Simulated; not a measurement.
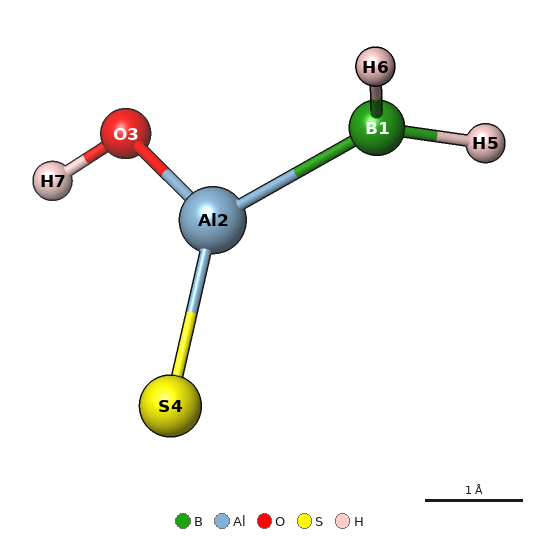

The atoms are numbered. State: charge −1, singlet. The computed structure is the end point of a PBE0-D4/def2-TZVPD optimisation. No frequency run is at hand to confirm it as a minimum.

What are the angles Al2–B1–H5, H5–B1–H6, B1–Al2–O3, B1–Al2–S4, O3–Al2–S4, Al2–O3–H7?

```json
{"angle": "Al2–B1–H5", "degrees": "123.6"}
{"angle": "H5–B1–H6", "degrees": "112.1"}
{"angle": "B1–Al2–O3", "degrees": "116.5"}
{"angle": "B1–Al2–S4", "degrees": "117.1"}
{"angle": "O3–Al2–S4", "degrees": "126.5"}
{"angle": "Al2–O3–H7", "degrees": "112.3"}
```

Timing: the PBE0-D4/def2-TZVPD relaxation behind this (7 atoms in its input) took 99 s of wall time on 2 threads of Arm Neoverse V2. The host was shared, so the time is rough. The program was a development build.
